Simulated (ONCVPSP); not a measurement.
# F: generating and testing an ONCV potential

Aim: build the potential from the settings below, then test how well it stands in for the atom: other configurations, scattering, ghost states and the plane-wave cutoff that it needs.

Program: ONCVPSP 4.0.1.1 (patched build). Reference atom: PBE, scalar-relativistic, spherical and spin-unpolarised. All values are calculated.

**1. Settings**

Typed settings, in words:

* element: fluorine (F, Z = 9)
* type: optimised norm-conserving Vanderbilt (ONCV)
* frozen core: [He]
* valence charge: 7
* reference configuration: 2s2 2p5
* partial waves: 2s: rc 0.70 bohr, ncon 4, nbas 9, qcut 10.2 1/bohr, 2 projectors, debl 1.7 Ha; 2p: rc 1.65 bohr, ncon 5, nbas 8, qcut 9.2 1/bohr, 2 projectors, debl 2.3 Ha; d scattering state at 0.04 Ha: rc 1.55 bohr, ncon 4, nbas 7, qcut 7 1/bohr, 2 projectors, debl 2.3 Ha
* local potential: polynomial inside 0.50 bohr (lpopt 5, dvloc0 -1 Ha)
* core correction: polynomial model core, fcfact 0.15

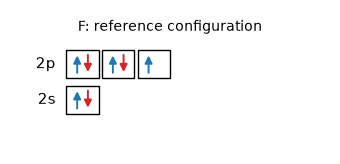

The outer shells as boxes. The arrows follow Hund's rule for the drawing; the calculation itself is spin-unpolarised.

An earlier all-electron run gives the scale for the radii.

All-electron outer shells of the reference configuration (PBE, scalar-relativistic, ld1.x):

```csv
shell,level (eV),outermost node (bohr),outermost maximum (bohr)
1s,-663.37,–,0.11
2s,-29.90,0.24,0.76
2p,-11.11,–,0.71
```

**2. The generation run**

Input file F.dat:

```
# ATOM AND REFERENCE CONFIGURATION
# atsym  z   nc   nv     iexc    psfile
  F 9.00    1    2        4      upf
#
#   n    l    f
    1    0    2.00
    2    0    2.00
    2    1    5.00
#
# PSEUDOPOTENTIAL AND OPTIMIZATION
# lmax
    2
#
#   l,   rc,      ep,       ncon, nbas, qcut
    0    0.70    0.00    4    9   10.20
    1    1.65    0.00    5    8    9.20
    2    1.55    0.04    4    7    7.00
#
# LOCAL POTENTIAL
# lloc, lpopt,  rc(5),   dvloc0
    4    5    0.50   -1.00
#
# VANDERBILT-KLEINMAN-BYLANDER PROJECTORs
# l, nproj, debl
    0    2    1.70
    1    2    2.30
    2    2    2.30
#
# MODEL CORE CHARGE
# icmod, fcfact, rcfact
    1    0.15    0.00
#
# LOG DERIVATIVE ANALYSIS
# epsh1, epsh2, depsh
   -3.00    5.00    0.02
#
# OUTPUT GRID
# rlmax, drl
    6.00    0.01
#
# TEST CONFIGURATIONS
# ncnf
    4
# nvcnf
#   n    l    f
    2
    2    0    2.00
    2    1    4.00
#
    2
    2    0    2.00
    2    1    3.00
#
    2
    2    0    2.00
    2    1    2.00
#
    2
    2    0    1.00
    2    1    5.00
#
```

Run with:

```console
$ oncvpsp.x < F.dat > F.out
```

Output in F.out (without the consistency checks and plot data):

```text
ONCVPSP  (Optimized Norm-Conservinng Vanderbilt PSeudopotential)
scalar-relativistic version 4.0.1.1, modified

#   n    l    f        energy (Ha)
    1    0    2.00    -2.4378532E+01
    2    0    2.00    -1.0987895E+00
    2    1    5.00    -4.0834358E-01

Reference configufation results
  iterations    20
  all-electron total energy (Ha)   -9.97443626D+01

Begin loop to  construct optimized pseudo wave functions
and semi-local pseudopoentials for all angular momenta

   Wellstate for l =  0  n =  3
     eigenvalue =   0.6012
     asymptotic potential =   1.1012
     half-point radius =  3.0188

Calculating optimized projector #   1

 for l=   0

    Fraction of norm inside rc  0.270631
    Optimizing pswf for qcut=  10.23 a_B^-1,  ecut=  52.29 Ha
    Residual kinetic energy error=  1.01D-03 Ha

    Energy error per electron        Cutoff
         Ha          eV             Ha
         0.01000     0.27211       36.61
         0.00100     0.02721       52.87
         0.00010     0.00272      274.75
         0.00001     0.00027      477.47

Calculating optimized projector #   2

 for l=   0

    Fraction of norm inside rc  0.049036
    Optimizing pswf for qcut=  10.23 a_B^-1,  ecut=  52.29 Ha
    Residual kinetic energy error=  2.63D-04 Ha

    Energy error per electron        Cutoff
         Ha          eV             Ha
         0.01000     0.27211       25.72
         0.00100     0.02721       43.29
         0.00010     0.00272       89.49
         0.00001     0.00027      558.91

   Wellstate for l =  1  n =  4
     eigenvalue =   1.8917
     asymptotic potential =   2.3917
     half-point radius =  3.5423

Calculating optimized projector #   1

 for l=   1

    Fraction of norm inside rc  0.835008
    Optimizing pswf for qcut=   9.20 a_B^-1,  ecut=  42.31 Ha
    Residual kinetic energy error=  2.89D-06 Ha

    Energy error per electron        Cutoff
         Ha          eV             Ha
         0.01000     0.27211       24.72
         0.00100     0.02721       31.03
         0.00010     0.00272       36.13
         0.00001     0.00027       39.95

Calculating optimized projector #   2

 for l=   1

    Fraction of norm inside rc  0.144825
    Optimizing pswf for qcut=   9.20 a_B^-1,  ecut=  42.31 Ha
    Residual kinetic energy error=  2.10D-05 Ha

    Energy error per electron        Cutoff
         Ha          eV             Ha
         0.01000     0.27211       25.09
         0.00100     0.02721       32.54
         0.00010     0.00272       38.51
         0.00001     0.00027       52.42

   Wellstate for l =  2  n =  3
     eigenvalue =   0.0400
     asymptotic potential =   0.5400
     half-point radius = 48.3146

   Wellstate for l =  2  n =  4
     eigenvalue =   2.3400
     asymptotic potential =   2.8400
     half-point radius =  3.1457

Calculating optimized projector #   1

 for l=   2

    Fraction of norm inside rc  0.000006
    Optimizing pswf for qcut=   6.99 a_B^-1,  ecut=  24.43 Ha
    Residual kinetic energy error=  1.02D-09 Ha

    Energy error per electron        Cutoff
         Ha          eV             Ha
         0.01000     0.27211        0.01
         0.00100     0.02721        0.05
         0.00010     0.00272        0.17
         0.00001     0.00027        0.74

Calculating optimized projector #   2

 for l=   2

    Fraction of norm inside rc  0.232555
    Optimizing pswf for qcut=   6.99 a_B^-1,  ecut=  24.43 Ha
    Residual kinetic energy error=  1.90D-04 Ha

    Energy error per electron        Cutoff
         Ha          eV             Ha
         0.01000     0.27211       13.19
         0.00100     0.02721       20.01
         0.00010     0.00272       26.46
         0.00001     0.00027       61.55

Construct Vanderbilt / Kleinmman-Bylander projectors

B matrix Hermiticity error, ll=   0
   1   2    9.6791E-05

  Orthonormal projector coefficients  2.8518E+01  9.3679E+00

B matrix Hermiticity error, ll=   1
   1   2   -1.0155E-04

  Orthonormal projector coefficients -5.9543E+00 -2.1700E+00

B matrix Hermiticity error, ll=   2
   1   2    2.9035E-07

  Orthonormal projector coefficients -1.8927E+01 -1.8874E+00

Model core correction analysis
  based on d2Exc/dn_idn_j

d2excae - all-electron derivatives

   -5.363972D-02   -4.493676D-02
   -4.505719D-02   -4.226217D-02

d2excps - pseudofunction derivatives with no core correction

   -5.152728D-02   -4.681027D-02
   -4.692968D-02   -4.282755D-02

rms 2nd derivative error    1.717433E-03

Polynomial model core charge

d2excps - pseudofunction derivatives with core correction

   -5.107608D-02   -4.663138D-02
   -4.675080D-02   -4.287262D-02

rms 2nd derivative error    1.780798E-03

Pseudoatom total energy  -23.729716

Diagnostic tests using Vanderbilt-Kleinman-Bylander pseudopotentials
  1 or more projectors used as specified by nproj input data

   l    rcore       rmatch      e in        delta e   norm test  slope test

   0   0.7004018   0.7216675  -1.0987895  -0.0000291   1.0000624   0.9999408
   0   0.7004018   0.7216675   0.6012105   0.0000355   1.0002498   1.0002498

   1   1.6575111   1.7078368  -0.4083436  -0.0000013   1.0000437   1.0000497
   1   1.6575111   1.7078368   1.8916564   0.0000226   1.0000807   1.0000807

   2   1.5519534   1.5990740   0.0400000   0.0000030   1.0000512   1.0000512
   2   1.5519534   1.5990740   2.3400000  -0.0000549   1.0011881   1.0011881

 Testing for bound ghosts
   n   l    E NL Schr. Eq   E Basis Diag.   E Cutoff

   1   0       -1.098819       -0.983862    706.75

   2   1       -0.408345       -0.407552    110.17

 Testing for highly-localized positive-energy ghosts
       l    <radius>/rc     E Basis Diag.   E Cutoff

       2        0.340345        2.717077    105.50  WARNING - GHOST(+)

Test configuration 0

   n   l     f        eae           eps        diff
   1   0  2.0000  -24.37853201
   2   0  2.0000   -1.09878951   -1.09881865   -2.91D-05
   2   1  5.0000   -0.40834358   -0.40834491   -1.33D-06

    Total energies and differences
      AE_ref= -9.97443626D+01  AE_tst= -9.97443626D+01  dif=  0.00D+00
      PS_ref= -2.37297159D+01  PS_tst= -2.37297159D+01  dif=  1.21D-13
      PSP excitation error= -1.21D-13

Test configuration 1

   n   l     f        eae           eps        diff
   1   0  2.0000  -25.14104769
   2   0  2.0000   -1.74146106   -1.74140515    5.59D-05
   2   1  4.0000   -1.04032161   -1.03559680    4.72D-03

    Total energies and differences
      AE_ref= -9.97443626D+01  AE_tst= -9.90317940D+01  dif=  7.13D-01
      PS_ref= -2.37297159D+01  PS_tst= -2.30188418D+01  dif=  7.11D-01
      PSP excitation error=  1.69D-03

Test configuration 2

   n   l     f        eae           eps        diff
   1   0  2.0000  -26.10145694
   2   0  2.0000   -2.49865894   -2.49372023    4.94D-03
   2   1  3.0000   -1.80083139   -1.78071595    2.01D-02

    Total energies and differences
      AE_ref= -9.97443626D+01  AE_tst= -9.76211871D+01  dif=  2.12D+00
      PS_ref= -2.37297159D+01  PS_tst= -2.16194249D+01  dif=  2.11D+00
      PSP excitation error=  1.29D-02

Test configuration 3

   n   l     f        eae           eps        diff
   1   0  2.0000  -27.24451375
   2   0  2.0000   -3.35182559   -3.33294159    1.89D-02
   2   1  2.0000   -2.67390524   -2.62102382    5.29D-02

    Total energies and differences
      AE_ref= -9.97443626D+01  AE_tst= -9.53928083D+01  dif=  4.35D+00
      PS_ref= -2.37297159D+01  PS_tst= -1.94257260D+01  dif=  4.30D+00
      PSP excitation error=  4.76D-02

Test configuration 4

   n   l     f        eae           eps        diff
   1   0  2.0000  -25.14260214
   2   0  1.0000   -1.74771231   -1.75275473   -5.04D-03
   2   1  5.0000   -1.04486635   -1.04676826   -1.90D-03

    Total energies and differences
      AE_ref= -9.97443626D+01  AE_tst= -9.83297974D+01  dif=  1.41D+00
      PS_ref= -2.37297159D+01  PS_tst= -2.23129419D+01  dif=  1.42D+00
      PSP excitation error= -2.21D-03
```

It took 4.6 s on 1 thread of Neoverse-N1, shared host.

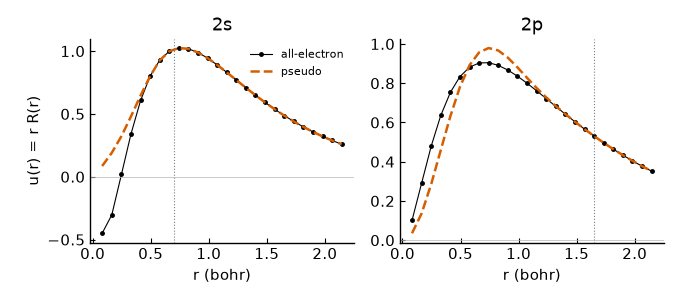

All-electron and pseudo partial waves (2s, 2p), with the matching radii dotted. The curves join 26 sampled radii.

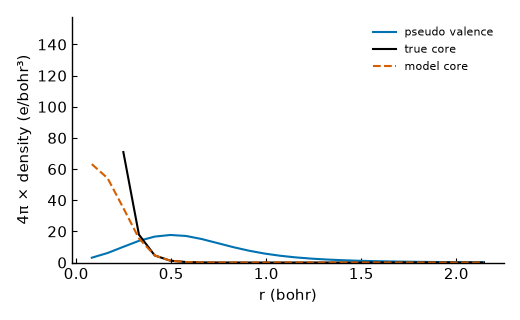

Valence density, true core and model core. The true core is left out near the nucleus, where the program caps it.

**3. The configuration tests of the same run**

Excitation and ionisation energies from 2s2 2p5, with the error of the potential.

```tsv
valence configuration	charge	ΔE all-electron (eV)	error AE − PS (meV)
2s2 2p4	+1	19.390	+46
2s2 2p3	+2	57.775	+351
2s2 2p2	+3	118.413	+1295
2s1 2p5	+1	38.492	-60
```

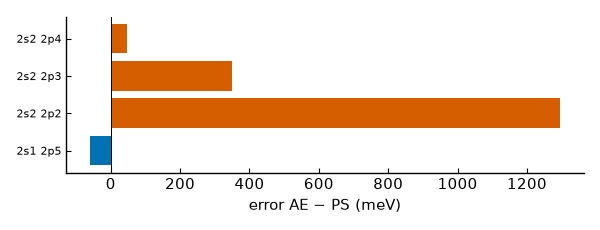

Error of the potential in each test configuration.

**4. Does it scatter like the atom?**

Taken from the files of the generation run. The phase is arctan(r·R′/R) of the radial function R, unwrapped, with energies in Ha. A pole is an energy at which the radial function vanishes at the test radius. The pseudo phase is shifted by a multiple of π to meet the all-electron one at the reference energy. Levels narrower than the energy grid can be missing from the poles. The last column is the largest difference on the grid between −0.5 and +0.5 Ha.

```tsv
channel	radius (bohr)	reference (Ha)	poles AE	poles PS	window around the reference with phases within 0.05 rad (Ha)	largest difference near zero (rad)
s	0.71	-1.10	none	none	the whole range	0.000
p	1.68	-0.41	0.00	0.00	the whole range	0.000
d	1.57	0.04	4.42	2.70, 4.53	below 2.7	0.000
```

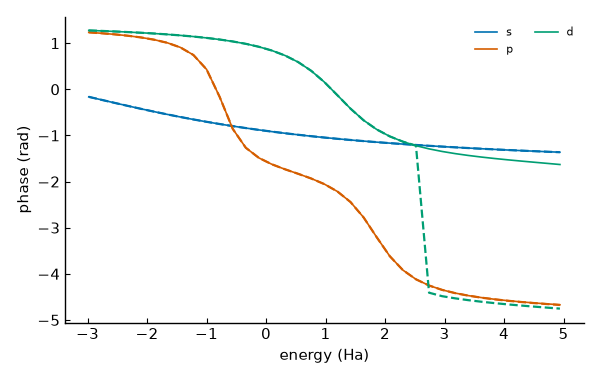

All-electron (solid) and pseudo (dashed) phases against energy.

**5. Convergence and ghost test**

From the same output: the cutoffs (Ha) at which the residual kinetic energy of the hardest occupied pseudo-wave falls to 1 and 0.1 mHa per electron are 53 Ha and 275 Ha.

The program's own ghost test: no bound ghost flagged; GHOST(+) flagged for d at 73.9 eV.

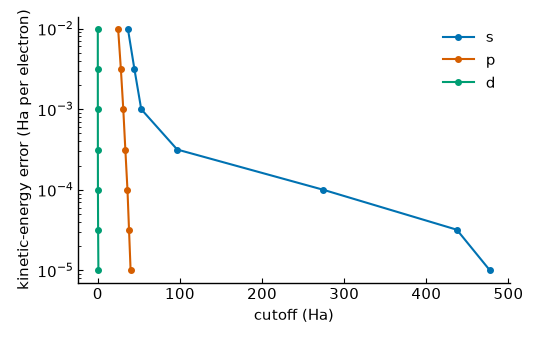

Convergence profile of the first projector's wave in each channel.

**6. Results**

| quantity | value |
| --- | --- |
| cutoffs for 1 and 0.1 mHa per electron, occupied waves | 53 Ha and 275 Ha |
| bound ghosts | none found |
| GHOST(+) flags | d at 74 eV |
| largest test error (AE − PS) | +1295 meV, for 2s2 2p2 |
| largest phase difference near zero energy, channels read | 0.000 rad |
| rms error of d²Exc/dn², without and with the model core | 1.72 and 1.78 mHa |

By total energies transferability is poor: the largest error is 1295 meV on 118.4 eV, for 2s2 2p2. That test lies far up in energy; among those under 40 eV, nearer to bonding, the largest error is 60 meV. It counts as hard, with 53 Ha needed at the looser tolerance. The tighter tolerance needs 275 Ha, and converged work needs a cutoff nearer that. At the looser tolerance the 2s wave is the slowest; 2p needs 31 Ha. It is free of bound ghosts as far as tested. Near zero energy the phases of the channels with partial waves agree within 0.001 rad. The program also flags highly localised states, GHOST(+) (d). These are tests on the free atom; a crystal test is still owed.
